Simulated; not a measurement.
# Effective band structure of MoW5S12 (W on 83 % of the Mo sites, one arrangement)

Aim: the bands of MoW5S12 (W on 83 % of the Mo sites, one arrangement) unfolded onto the small cell's zone, to see what the second element does to them. Spin–orbit coupling is left out of the bands unless a step names it.

Calculated with an electronic-structure code; DFT, r2SCAN, plane-wave PAW, default files, scalar-relativistic.

The structure was built from a prototype and need not be the compound's stable phase.

### Step 1. Starting point

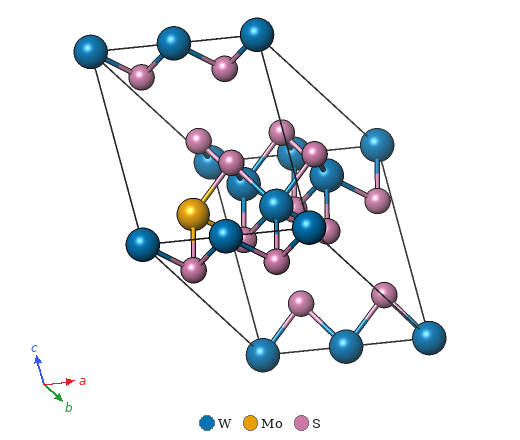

Start, viewed from a free direction; tungsten blue, molybdenum orange, sulfur pink. Some periodic images of atoms are drawn too.

### Step 2. Relaxation

Atoms near a foreign or missing neighbour move off the ideal sites, so they are relaxed first.

The input, input.yaml:

```yaml
crystal:
  lattice:
    - [3.15825, -5.4702494631, 0.0]
    - [4.737375, -0.9117082439, -6.1616666666]
    - [3.15825, 3.6468329754, 6.1616666666]
  atoms:
    - { symbol: W, position: [0.5, 0.0, 0.0] }
    - { symbol: W, position: [0.0, 0.0, 0.0] }
    - { symbol: W, position: [0.6666666667, 0.3333333333, 0.3333333333] }
    - { symbol: Mo, position: [0.1666666667, 0.3333333333, 0.3333333333] }
    - { symbol: W, position: [0.8333333333, 0.6666666667, 0.6666666667] }
    - { symbol: W, position: [0.3333333333, 0.6666666667, 0.6666666667] }
    - { symbol: S, position: [0.9865, 0.305, 0.556] }
    - { symbol: S, position: [0.4865, 0.305, 0.556] }
    - { symbol: S, position: [0.1531666667, 0.6383333333, 0.8893333333] }
    - { symbol: S, position: [0.6531666667, 0.6383333333, 0.8893333333] }
    - { symbol: S, position: [0.3198333333, 0.9716666667, 0.2226666667] }
    - { symbol: S, position: [0.8198333333, 0.9716666667, 0.2226666667] }
    - { symbol: S, position: [0.7916666667, 0.5833333333, 0.3333333333] }
    - { symbol: S, position: [0.2916666667, 0.5833333333, 0.3333333333] }
    - { symbol: S, position: [0.9583333333, 0.9166666667, 0.6666666667] }
    - { symbol: S, position: [0.4583333333, 0.9166666667, 0.6666666667] }
    - { symbol: S, position: [0.125, 0.25, 0.0] }
    - { symbol: S, position: [0.625, 0.25, 0.0] }
kpoints:
  mp_grid: { grid: [4, 4, 4] }
scf:
  occupations: { method: fermi_dirac, width: 0.02 }
  n_extra_bands: 14
hamiltonian:
  xc: r2scan
  pseudopotentials: { kind: paw }
output:
  forces: true
relax:
  f_tol: 0.04
  max_steps: 40
```

The run is started by

```
> dft run input.yaml --threads 8 --pin off --max-ram 12288MiB --backend cpu --events-out ev --progress --plain --runs-dir out
```

Numbers of over 12 decimals in the logs are rounded to 6 here.

Output:

```text
scf.n_extra_bands = 14 over 78 filled bands (N_el = 156.0): the run solves 92 bands
Engine: dft, x86_64-unknown-linux-gnu
Pseudopotentials: kind: paw
Pseudopotential: W, paw, valence charge 14, recommended cutoff 500 eV (meta_gga), W.paw
Pseudopotential: Mo, paw, valence charge 14, recommended cutoff 500 eV (meta_gga), Mo.paw
Pseudopotential: S, paw, valence charge 6, recommended cutoff 500 eV (meta_gga), S.paw
Functional definition: r2SCAN
  parameter k0 = 0.174
  parameter k1 = 0.065
  parameter a1 = 4.9479
  exchange = r2scan_x(k0 = k0, k1 = k1, a1 = a1)
  correlation = r2scan_c
Crystal: 18 atoms, lattice volume = 319.355 Å³
Basis set: ecut = 500 eV, 8133 PW (Γ), exchange–correlation on 192×240×240 points (64 copies of the dense FFT grid, shifted against one another)
Bands: 92, of which v1, the nominal top of the filled ones, is band 78 counted from 1 (77 counted from 0)
Symmetry: 1 space group operations
Space group: P1 (ITA 1), of the structure as read, at distance tolerance 6.8e-5 Å
k-points: 36 of 64 (time reversal used)
Non-local potential: W, projectors of the file, l = 0: 3, l = 1: 2, l = 2: 2, l = 3: 1
Non-local potential: Mo, projectors of the file, l = 0: 3, l = 1: 2, l = 2: 2, l = 3: 1
Non-local potential: S, projectors of the file, l = 0: 2, l = 1: 2, l = 2: 2
PAW form: soft (Blöchl's): semilocal exchange-correlation on the pseudo side does not see the compensation charge
PAW frozen core: W, regenerated for the run's functional (the file was generated under x = pbe(κ = 0.804, μ = 0.219515), c = pbe(β = 0.066725))
PAW frozen core: Mo, regenerated for the run's functional (the file was generated under x = pbe(κ = 0.804, μ = 0.219515), c = pbe(β = 0.066725))
PAW frozen core: S, regenerated for the run's functional (the file was generated under x = pbe(κ = 0.804, μ = 0.219515), c = pbe(β = 0.066725))
PAW one-centre angular grid: W, 590 points (default); XC on 160 Gauss nodes
PAW one-centre angular grid: Mo, 590 points (default); XC on 160 Gauss nodes
PAW one-centre angular grid: S, 302 points (default); XC on 160 Gauss nodes
Initial density: superposition of atomic densities (neutral atoms: chi_scale 0, normalization atom), corrected by the library's trained network
Initial wavefunctions: pseudopotential atomic-orbital guess
Functional: x = r2scan, c = r2scan; τ floored in thin density (d = 2e-4 eV/Å³)
SCF iter   1: F=—  HF=-67839.822339 eV  |F-HF|=—  |Δ(HF+E_count)|=         —  Δρ=9.48e-3  dr2=3.66e-1  dr2_τ=5.17e-1  ethr=1.77e-3  ⟨swp⟩=7.1  Hψ=13787  notcnv=0  defer=2
preconditioner: auto → Resta (q_TF=auto, 2.421 Å⁻¹)  ε∞=7.3  [insulator: Δε(μ)=1.162 eV  Ē_g=8.625 eV  σ=0.020 eV  W_gap=1.00  n_scr=78 (ndim 8)  ℏωp=21.6 eV  f_vac=0.018  D(μ)=0.00/eV (n_scr^D=0)  ε∞_Penn≈7.3]
SCF iter   2: F=—  HF=-67840.216773 eV  |F-HF|=—  |Δ(HF+E_count)|=   3.94e-1  Δρ=5.77e-3  dr2=1.37e-1  dr2_τ=2.66e-2  ethr=2.35e-4  ⟨swp⟩=3.0  Hψ=5951  notcnv=0  defer=261
SCF iter   3: F=—  HF=-67840.216247 eV  |F-HF|=—  |Δ(HF+E_count)|=   5.26e-4  Δρ=3.57e-3  dr2=2.36e-2  dr2_τ=2.10e-3  ethr=8.78e-5  ⟨swp⟩=3.1  Hψ=4568  notcnv=0  defer=261
SCF iter   4: F=—  HF=-67840.231606 eV  |F-HF|=—  |Δ(HF+E_count)|=   1.54e-2  Δρ=1.35e-3  dr2=1.04e-2  dr2_τ=1.84e-3  ethr=1.51e-5  ⟨swp⟩=3.9  Hψ=6957  notcnv=0  defer=261
SCF iter   5: F=—  HF=-67840.230454 eV  |F-HF|=—  |Δ(HF+E_count)|=   1.15e-3  Δρ=2.60e-4  dr2=2.32e-4  dr2_τ=1.71e-5  ethr=6.66e-6  ⟨swp⟩=2.0  Hψ=4473  notcnv=0  defer=261
SCF iter   6: F=—  HF=-67840.230509 eV  |F-HF|=—  |Δ(HF+E_count)|=   5.56e-5  Δρ=1.04e-4  dr2=8.30e-5  dr2_τ=7.27e-6  ethr=1.48e-7  ⟨swp⟩=2.1  Hψ=4998  notcnv=0  defer=261
SCF iter   7: F=-67840.230497 eV  HF=-67840.230520 eV  |F-HF|=2.33e-5  |Δ(HF+E_count)|=   1.11e-5  Δρ=6.47e-5  dr2=3.59e-5  dr2_τ=3.85e-6  ethr=2.56e-8  ⟨swp⟩=4.9  Hψ=11216  notcnv=0
SCF 1 converged in 7 iterations: F = -67840.230497 eV  dr2 = 3.59e-5
  greatest PAW one-centre occupation: 0.999 electrons in one spin orbital (limit 2), on the W atom at site 2 (counted from 0), in its partial waves of l = 0
relax step   1: F+E_penalty+E_count = -67840.23049690 eV  Δ(F+E_penalty+E_count) = +0.000e0 eV  max|allowed force component| = 4.676e-1 eV/Å  Δτ_max = 0.0000 Å  (7 SCF iters, dr2 threshold 4.00e-5 eV, accepted)
Initial density: handed on by an earlier stage of this run
Initial wavefunctions: those handed on with the density
iter 1 solved again at ethr=1.61e-5 eV; its pass at ethr=3.10e-3 eV (dr2=2.51e-2 eV) is discarded
SCF iter   1: F=—  HF=-67840.227993 eV  |F-HF|=—  |Δ(HF+E_count)|=         —  Δρ=2.61e-3  dr2=2.37e-2  dr2_τ=1.13e-1  ethr=1.61e-5  ⟨swp⟩=2.0  Hψ=10218  notcnv=0  defer=250
preconditioner: auto → Resta (q_TF=auto, 2.421 Å⁻¹)  ε∞=7.4  [insulator: Δε(μ)=1.150 eV  Ē_g=8.539 eV  σ=0.020 eV  W_gap=1.00  n_scr=78 (ndim 8)  ℏωp=21.6 eV  f_vac=0.013  D(μ)=0.00/eV (n_scr^D=0)  ε∞_Penn≈7.4]
SCF iter   2: F=—  HF=-67840.258707 eV  |F-HF|=—  |Δ(HF+E_count)|=   3.07e-2  Δρ=1.34e-3  dr2=4.32e-3  dr2_τ=5.43e-4  ethr=1.52e-5  ⟨swp⟩=2.2  Hψ=5910  notcnv=0  defer=250
SCF iter   3: F=—  HF=-67840.258615 eV  |F-HF|=—  |Δ(HF+E_count)|=   9.23e-5  Δρ=6.44e-4  dr2=1.22e-3  dr2_τ=1.02e-4  ethr=2.77e-6  ⟨swp⟩=2.2  Hψ=4242  notcnv=0  defer=250
SCF iter   4: F=—  HF=-67840.258689 eV  |F-HF|=—  |Δ(HF+E_count)|=   7.46e-5  Δρ=2.03e-4  dr2=3.03e-4  dr2_τ=2.97e-5  ethr=7.81e-7  ⟨swp⟩=2.0  Hψ=4534  notcnv=0  defer=250
SCF iter   5: F=—  HF=-67840.258671 eV  |F-HF|=—  |Δ(HF+E_count)|=   1.88e-5  Δρ=9.49e-5  dr2=5.24e-5  dr2_τ=5.25e-6  ethr=1.94e-7  ⟨swp⟩=2.0  Hψ=4386  notcnv=0  defer=250
SCF iter   6: F=-67840.258672 eV  HF=-67840.258671 eV  |F-HF|=4.27e-8  |Δ(HF+E_count)|=   8.49e-7  Δρ=3.13e-5  dr2=4.30e-6  dr2_τ=2.91e-7  ethr=8.76e-9  ⟨swp⟩=4.0  Hψ=11017  notcnv=0
SCF 2 converged in 6 iterations: F = -67840.258672 eV  dr2 = 4.30e-6
relax step   2: F+E_penalty+E_count = -67840.25867152 eV  Δ(F+E_penalty+E_count) = -2.817e-2 eV  max|allowed force component| = 2.459e-1 eV/Å  Δτ_max = 0.0318 Å  (6 SCF iters, dr2 threshold 1.37e-5 eV, accepted)
SCF iter   1: F=—  HF=-67840.261284 eV  |F-HF|=—  |Δ(HF+E_count)|=         —  Δρ=1.11e-3  dr2=4.11e-3  dr2_τ=4.07e-2  ethr=2.67e-5  ⟨swp⟩=3.0  Hψ=6554  notcnv=0  defer=251
preconditioner: auto → Resta (q_TF=auto, 2.421 Å⁻¹)  ε∞=7.4  [insulator: Δε(μ)=1.163 eV  Ē_g=8.559 eV  σ=0.020 eV  W_gap=1.00  n_scr=78 (ndim 8)  ℏωp=21.6 eV  f_vac=0.014  D(μ)=0.00/eV (n_scr^D=0)  ε∞_Penn≈7.4]
SCF iter   2: F=—  HF=-67840.274058 eV  |F-HF|=—  |Δ(HF+E_count)|=   1.28e-2  Δρ=6.02e-4  dr2=7.70e-4  dr2_τ=8.51e-5  ethr=2.63e-6  ⟨swp⟩=2.0  Hψ=6745  notcnv=0  defer=250
SCF iter   3: F=—  HF=-67840.273948 eV  |F-HF|=—  |Δ(HF+E_count)|=   1.11e-4  Δρ=2.59e-4  dr2=2.08e-4  dr2_τ=2.59e-5  ethr=4.94e-7  ⟨swp⟩=2.1  Hψ=4366  notcnv=0  defer=250
SCF iter   4: F=—  HF=-67840.273962 eV  |F-HF|=—  |Δ(HF+E_count)|=   1.44e-5  Δρ=7.95e-5  dr2=4.90e-5  dr2_τ=5.60e-6  ethr=1.33e-7  ⟨swp⟩=2.0  Hψ=4545  notcnv=0  defer=250
SCF iter   5: F=—  HF=-67840.273959 eV  |F-HF|=—  |Δ(HF+E_count)|=   3.00e-6  Δρ=3.78e-5  dr2=7.22e-6  dr2_τ=6.74e-7  ethr=3.14e-8  ⟨swp⟩=2.0  Hψ=4384  notcnv=0  defer=250
SCF iter   6: F=-67840.273959 eV  HF=-67840.273959 eV  |F-HF|=5.45e-7  |Δ(HF+E_count)|=   2.27e-7  Δρ=1.61e-5  dr2=1.41e-6  dr2_τ=1.69e-7  ethr=2.42e-9  ⟨swp⟩=4.0  Hψ=11015  notcnv=0
SCF 3 converged in 6 iterations: F = -67840.273959 eV  dr2 = 1.41e-6
relax step   3: F+E_penalty+E_count = -67840.27395885 eV  Δ(F+E_penalty+E_count) = -1.529e-2 eV  max|allowed force component| = 4.899e-2 eV/Å  Δτ_max = 0.0142 Å  (6 SCF iters, dr2 threshold 3.78e-6 eV, accepted)
SCF iter   1: F=—  HF=-67840.273505 eV  |F-HF|=—  |Δ(HF+E_count)|=         —  Δρ=1.92e-4  dr2=1.38e-4  dr2_τ=2.77e-3  ethr=6.92e-7  ⟨swp⟩=2.1  Hψ=6424  notcnv=0  defer=251
preconditioner: auto → Resta (q_TF=auto, 2.421 Å⁻¹)  ε∞=7.4  [insulator: Δε(μ)=1.162 eV  Ē_g=8.564 eV  σ=0.020 eV  W_gap=1.00  n_scr=78 (ndim 8)  ℏωp=21.6 eV  f_vac=0.014  D(μ)=0.00/eV (n_scr^D=0)  ε∞_Penn≈7.4]
SCF iter   2: F=—  HF=-67840.274364 eV  |F-HF|=—  |Δ(HF+E_count)|=   8.58e-4  Δρ=1.17e-4  dr2=2.86e-5  dr2_τ=2.76e-6  ethr=8.85e-8  ⟨swp⟩=2.0  Hψ=6624  notcnv=0  defer=251
SCF iter   3: F=—  HF=-67840.274204 eV  |F-HF|=—  |Δ(HF+E_count)|=   1.60e-4  Δρ=5.92e-5  dr2=1.27e-5  dr2_τ=1.49e-6  ethr=1.83e-8  ⟨swp⟩=2.0  Hψ=4402  notcnv=0  defer=251
SCF iter   4: F=—  HF=-67840.274205 eV  |F-HF|=—  |Δ(HF+E_count)|=   9.31e-7  Δρ=2.47e-5  dr2=4.72e-6  dr2_τ=6.39e-7  ethr=8.16e-9  ⟨swp⟩=2.0  Hψ=5113  notcnv=0  defer=251
SCF iter   5: F=—  HF=-67840.274204 eV  |F-HF|=—  |Δ(HF+E_count)|=   3.24e-7  Δρ=6.46e-6  dr2=1.93e-7  dr2_τ=2.32e-8  ethr=3.02e-9  ⟨swp⟩=2.0  Hψ=4229  notcnv=0  defer=251
SCF iter   6: F=-67840.274204 eV  HF=-67840.274204 eV  |F-HF|=2.11e-8  |Δ(HF+E_count)|=   7.83e-9  Δρ=3.01e-6  dr2=5.25e-8  dr2_τ=6.06e-9  ethr=6.41e-11  ⟨swp⟩=4.6  Hψ=11296  notcnv=0
SCF 4 converged in 6 iterations: F = -67840.274204 eV  dr2 = 5.25e-8
relax step   4: F+E_penalty+E_count = -67840.27420443 eV  Δ(F+E_penalty+E_count) = -2.456e-4 eV  max|allowed force component| = 6.125e-3 eV/Å  Δτ_max = 0.0033 Å  (6 SCF iters, accepted)
iter 1 solved again at ethr=3.38e-11 eV; its pass at ethr=3.10e-3 eV (dr2=5.27e-8 eV) is discarded
SCF iter   1: F=—  HF=-67840.274204 eV  |F-HF|=—  |Δ(HF+E_count)|=         —  Δρ=3.01e-6  dr2=5.25e-8  dr2_τ=6.06e-9  ethr=3.38e-11  ⟨swp⟩=1.0  Hψ=9555  notcnv=0  defer=251
SCF iter   2: F=-67840.274204 eV  HF=-67840.274204 eV  |F-HF|=1.25e-9  |Δ(HF+E_count)|=   2.52e-9  Δρ=1.82e-6  dr2=1.31e-8  dr2_τ=1.74e-9  ethr=3.37e-11  ⟨swp⟩=4.0  Hψ=9807  notcnv=0
SCF 5 converged in 2 iterations: F = -67840.274204 eV  dr2 = 1.31e-8
SCF converged after 2 iterations
Free energy (F): -67840.274204 eV
Harris-Foulkes:  -67840.274204 eV  (|F-HF|=1.25e-9)
Internal energy: -67840.274204 eV  (E = F + TS)
E sigma→0 (E₀):  -67840.274204 eV
Fermi energy:    12.090648 eV
--- Per-component energies (eV) ---
  E_band       = -1209.171138
  E_kinetic    = 3995.269860
  E_local      = -10769.886008  (includes V_loc(G=0)·N_el)
  E_nonlocal   = 487.827671
  E_hartree    = 4256.522135
  E_xc         = -2532.311905
  E_vxc        = -2699.944966  (∫ρ·V_xc dr)
  E_paw        = -53497.211947  (= ΣΔE_a)
  E_vpaw       = -872.486113  (= ΣTr[D̂ρ^β])
  E_aug_tail   = -0.000234  (compensation charges beyond the density's cutoff)
  E_vtau       = 137.002828  (kinetic-family band-sum trace: ∫τ·v_τ [+ j·A + Jᵃ·Aᵃ] dr)
  E_ewald      = -9776.005628
  E_core_change = -4.478149  (= ΣΔE_core)
  E_smearing   = -0.000000  (= −TS)
  E_closure    = 0.000000  (closes the sum)
  Σ components = -67840.274204   (vs F -67840.274204, Δ=0.00e0)
--- Forces (eV/Å), atoms counted from 1 ---
  atom   1  W      0.00138342     0.00201489    -0.00061686
  atom   2  W      0.00199138     0.00101147    -0.00047260
  atom   3  W     -0.00023420    -0.00019842    -0.00042708
  atom   4  Mo    -0.00618247    -0.00265468    -0.00054966
  atom   5  W      0.00110219     0.00039400    -0.00116395
  atom   6  W     -0.00009155    -0.00121255    -0.00112749
  atom   7  S      0.00051175     0.00105372    -0.00016574
  atom   8  S      0.00142190     0.00034976    -0.00025882
  atom   9  S      0.00052184     0.00067024     0.00077715
  atom  10  S     -0.00039353    -0.00068646     0.00072707
  atom  11  S     -0.00044930    -0.00105641     0.00108745
  atom  12  S     -0.00053684    -0.00000976     0.00081318
  atom  13  S      0.00127177     0.00099767     0.00064133
  atom  14  S      0.00139063     0.00072263     0.00077196
  atom  15  S      0.00023453    -0.00020845    -0.00006779
  atom  16  S     -0.00081128    -0.00026527     0.00025591
  atom  17  S     -0.00142120    -0.00098842    -0.00055854
  atom  18  S      0.00027605     0.00005221     0.00032427
  max |Σ_I F_I| component: 1.49e-5 eV/Å
--- Relaxed structure (4 steps of the walk, 4 accepted, 0 SCFs on fresh bases) ---
  F+E_penalty+E_count = -67840.27420443 eV   max|allowed force component| = 6.125e-3 eV/Å
  atoms:
    - { symbol: W, position: [0.499572, -3.568629018261242e-5, 0.000233468] }
    - { symbol: W, position: [0.000690079, -0.000454558, -0.000162818] }
    - { symbol: W, position: [0.666542, 0.334227, 0.334497] }
    - { symbol: Mo, position: [0.166812, 0.333045, 0.333417] }
    - { symbol: W, position: [0.833180, 0.666122, 0.666399] }
    - { symbol: W, position: [0.333878, 0.666132, 0.666384] }
    - { symbol: S, position: [0.987290, 0.303672, 0.557500] }
    - { symbol: S, position: [0.487794, 0.303682, 0.557493] }
    - { symbol: S, position: [0.154322, 0.636322, 0.890025] }
    - { symbol: S, position: [0.654255, 0.636862, 0.890685] }
    - { symbol: S, position: [0.320931, 0.969669, 0.223448] }
    - { symbol: S, position: [0.820741, 0.970747, 0.224082] }
    - { symbol: S, position: [0.790202, 0.585249, 0.332192] }
    - { symbol: S, position: [0.290652, 0.585244, 0.332169] }
    - { symbol: S, position: [0.957233, 0.917883, 0.664840] }
    - { symbol: S, position: [0.457109, 0.918511, 0.665357] }
    - { symbol: S, position: [0.123826, 0.251241, -0.00173567] }
    - { symbol: S, position: [0.623972, 0.251882, -0.000823325] }
```

Elapsed: 64 s, on 8 threads of AMD EPYC 7B13 (Zen 3), shared host; peak memory 2.8 GiB; 8.2 min of CPU time.

The steps of the relaxation:

```csv
step,energy less that of the first step (eV),largest force component (eV/Å)
1,0.0000,0.4676
2,-0.0282,0.2459
3,-0.0435,0.0490
4,-0.0437,0.0061
```

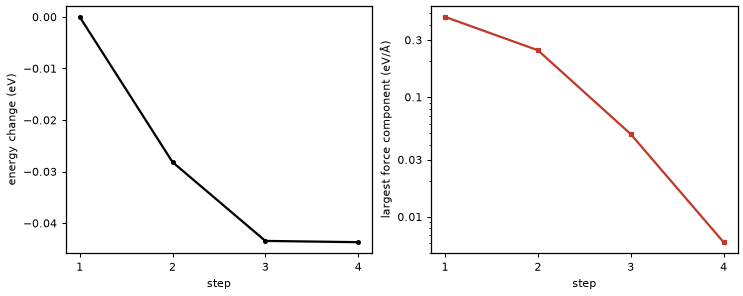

Energy and largest force along the relaxation.

The atoms that moved most (Å):

```csv
atom,dx,dy,dz,length
S16,0.001,0.000,-0.019,0.019
S15,-0.003,-0.002,-0.019,0.019
S14,0.002,0.000,-0.019,0.019
S13,0.001,0.002,-0.019,0.019
S17,-0.003,-0.001,-0.018,0.019
S7,0.001,0.002,0.017,0.018
S11,-0.004,-0.001,0.017,0.018
S8,0.003,0.000,0.017,0.018
```

The relaxed structure:

```cif
data_structure
_symmetry_space_group_name_H-M 'P 1'
_symmetry_Int_Tables_number 1
_cell_length_a 6.3165
_cell_length_b 7.8256
_cell_length_c 7.8256
_cell_angle_alpha 115.463
_cell_angle_beta 101.642
_cell_angle_gamma 66.198
_cell_volume 319.35
loop_
_atom_site_label
_atom_site_type_symbol
_atom_site_fract_x
_atom_site_fract_y
_atom_site_fract_z
_atom_site_occupancy
W1 W 0.49957 0.99996 0.00023 1
W2 W 0.00069 0.99955 0.99984 1
W3 W 0.66654 0.33423 0.33450 1
Mo4 Mo 0.16681 0.33304 0.33342 1
W5 W 0.83318 0.66612 0.66640 1
W6 W 0.33388 0.66613 0.66638 1
S7 S 0.98729 0.30367 0.55750 1
S8 S 0.48779 0.30368 0.55749 1
S9 S 0.15432 0.63632 0.89002 1
S10 S 0.65425 0.63686 0.89069 1
S11 S 0.32093 0.96967 0.22345 1
S12 S 0.82074 0.97075 0.22408 1
S13 S 0.79020 0.58525 0.33219 1
S14 S 0.29065 0.58524 0.33217 1
S15 S 0.95723 0.91788 0.66484 1
S16 S 0.45711 0.91851 0.66536 1
S17 S 0.12383 0.25124 0.99826 1
S18 S 0.62397 0.25188 0.99918 1
```

Numbers from this step:

| Property | Result |
| --- | --- |
| free energy | -67840.2742 eV |
| Fermi energy | 12.09 eV |
| gap by band count | 1.162 eV |
| symmetry operations | 1 |

The relaxation ends 2.4 meV an atom lower, with a largest force component of 0.0061 eV/Å.

[end of part 1 of 2]

[Logs are printed without paths, hosts, clocks, repeated set-up lines and the standing remarks that a program may print on its own settings, such as how far it seeks lower states.]

[Hosts, paths, dates, database ids (printed as entryN), source tags and the programs' standing remarks are cut or masked in the printed files.]

[Maps of the electrostatic potential energy from the program leave out the sawtooth potential of an applied field or a dipole correction, so their vacuum need not be flat; work functions include it.]
